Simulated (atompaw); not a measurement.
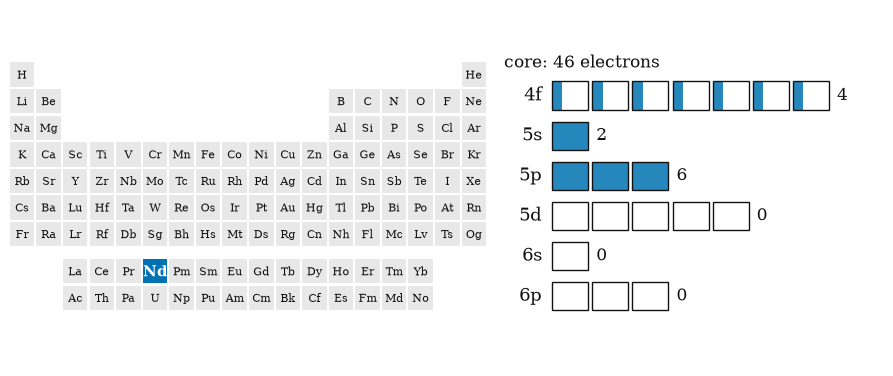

Left, the place of neodymium in the periodic table; right, the valence shells of the reference configuration: a box for each of the 2l + 1 orbitals, shaded by the share of the shell that is filled, with the electron count at the right.

# Pseudopotential generation for Nd

- system: neodymium (Nd, Z = 60), core [Kr] 4d10, reference valence 4f4 5s2 5p6 5d0 6s0 6p0 (an ion of charge +2), valence charge 14.
- method: PAW (atompaw) potential, PBEsol, scalar-relativistic, made with atompaw 4.2.0.5

**Input**
```
Nd 60
GGA-PBESOL scalarrelativistic loggrid 2001 logderivrange -6 5 276
6 6 5 4 0 0
6 0 0
6 1 0
5 2 0
4 3 4
0 0 0
c
c
c
c
v
v
c
c
c
v
v
c
c
v
v
3
3.00 2.75 2.20 2.80
n
n
y
-0.5
n
y
-0.75
n
custom rrkj gramschmidtortho besselshape
4 -0.5 troulliermartins
2.25
2.55
2.00
3.00
3.00
3.00
1.50
1.50
```

The lines that ask for output files, and the closing END, are left off the end of the input.

Run as:
```bash
atompaw < Nd.input > Nd.log
```

**Log**
```
 Completed calculations for Nd (AE)

 Exchange-correlation type: GGA, Perdew-Burke-Ernzerhof modified (PBEsol)

 Radial integration grid is logarithmic
 r0 =   1.1230283E-04 h =   6.7381698E-03   n =      2001 rmax =   8.0000000E+01

 Scalar relativistic calculation

 AEatom converged in  30 iterations
   nz     =  60.00
   delta  =       7.454117769786E-16

 All Electron Orbital energies:
  n  l      occupancy      energy
  1  0      2.0000000E+00 -3.1896577E+03
  2  0      2.0000000E+00 -5.1671868E+02
  3  0      2.0000000E+00 -1.1282013E+02
  4  0      2.0000000E+00 -2.3172741E+01
  5  0      2.0000000E+00 -3.9294642E+00
  6  0      0.0000000E+00 -9.7236947E-01
  2  1      6.0000000E+00 -4.6206762E+02
  3  1      6.0000000E+00 -9.5587436E+01
  4  1      6.0000000E+00 -1.7529066E+01
  5  1      6.0000000E+00 -2.5721936E+00
  6  1      0.0000000E+00 -6.9653032E-01
  3  2      1.0000000E+01 -7.1671375E+01
  4  2      1.0000000E+01 -9.5098265E+00
  5  2      0.0000000E+00 -9.9283293E-01
  4  3      4.0000000E+00 -1.0731072E+00

 Total energy
   Total                    :   -19239.72384038885502

 ---
 Completed calculations for Nd (SC)

 Exchange-correlation type: GGA, Perdew-Burke-Ernzerhof modified (PBEsol)

 Radial integration grid is logarithmic
 r0 =   1.1230283E-04 h =   6.7381698E-03   n =      2001 rmax =   8.0000000E+01

 Scalar relativistic calculation

 SCatom converged in   4 iterations
   nz     =  60.00
   delta  =       4.774073759720E-17

 Valence Electron Orbital energies:
  n  l      occupancy      energy
   5  0      2.0000000E+00 -3.9294642E+00
   6  0      0.0000000E+00 -9.7236947E-01
   5  1      6.0000000E+00 -2.5721936E+00
   6  1      0.0000000E+00 -6.9653032E-01
   5  2      0.0000000E+00 -9.9283293E-01
   4  3      4.0000000E+00 -1.0731072E+00

 Total energy
   Total                    :   -19239.72384037799202
   Valence                  :     -528.68802308471390

 PAW parameters:
       lmax =            3
         rc =    3.0056744871783279
        irc =         1514
   rc_shape =    2.7535813409735836
    rc_vloc =    2.2045702934538114
    rc_core =    2.8098123329491185
   Vloc: Norm-conserving Troullier-Martins with l= 4;e=  -5.0000E-01
   Projector type: RRKJ pseudization + Gram-Schmidt ortho.
   Bessel compensation charge shape zeroed at   2.7536E+00

 Number of basis functions     8
 No.   n  nodes  l      Energy         Cp coeff         Occ
  1    5    4    0   -0.3929464E+01  0.1000000E+01  0.2000000E+01
  2    6    5    0   -0.9723695E+00 -0.1748718E-01  0.0000000E+00
  3    5    3    1   -0.2572194E+01  0.1000000E+01  0.6000000E+01
  4    6    4    1   -0.6965303E+00 -0.1625696E+00  0.0000000E+00
  5    5    2    2   -0.9928329E+00  0.1000000E+01  0.0000000E+00
  6  999    3    2   -0.5000000E+00  0.1341028E-01  0.0000000E+00
  7    4    0    3   -0.1073107E+01  0.1000000E+01  0.4000000E+01
  8  999    1    3   -0.7500000E+00 -0.8538466E-03  0.0000000E+00

 Eigenvalues of overlap operator (in the basis of projectors):
    1       -1.88315656E-01
    2        5.06615696E-02
    3        5.90358609E-02
    4        1.25479460E+00
    5        1.31093446E+00
    6        1.64079188E+00
    7        2.99952537E+01
    8        3.45006170E+01

The overlap operator has at least one negative eigenvalue!
It might be not positive definite...
Program is stopping.
This probably means that your projectors are too similar
or that your PAW basis is incomplete.
Advice: try to change your input parameters (f.i. : reference energies).
```

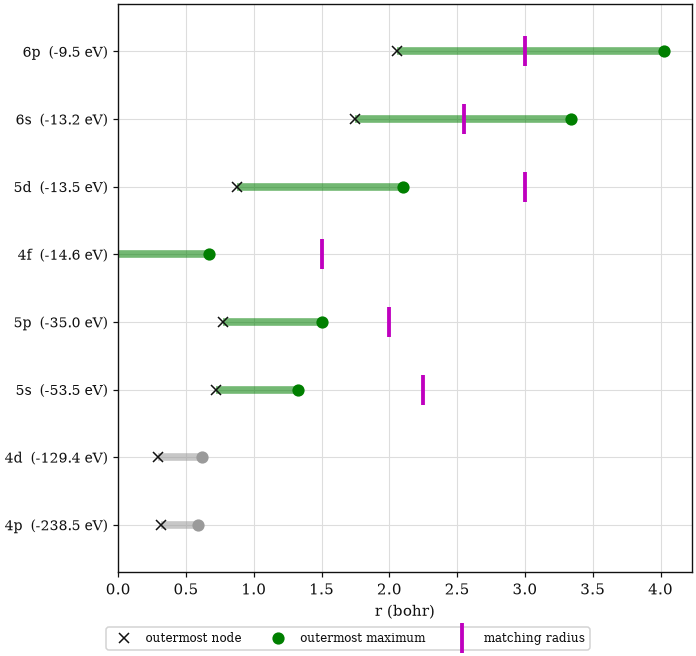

Outer shells of the all-electron reference atom: each bar runs from the outermost node (or the nucleus) to the outermost maximum of u(r); the tick is the radius chosen for the pseudo-wave. Shells without a tick have no pseudo-wave of their own. Levels, nodes and maxima are from ld1.x, scalar-relativistic.

- Radii against the shells: 5s: 2.25 bohr, outside the maximum; 5p: 2.00 bohr, outside the maximum; 4f: 1.50 bohr, outside the maximum; 5d: 3.00 bohr, outside the maximum; 6s: 2.55 bohr, between node and maximum; 6p: 3.00 bohr, between node and maximum.

**Outcome**

| quantity | value |
| --- | --- |
| outcome | ended with an error |
| hardware | 1 CPU thread, shared host |
| wall time | 9.8 s |

**What went wrong**

The generator stopped with the message “atompaw: The overlap operator has at least one negative eigenvalue!”. In words: the overlap operator built from these waves and projectors is not positive definite.
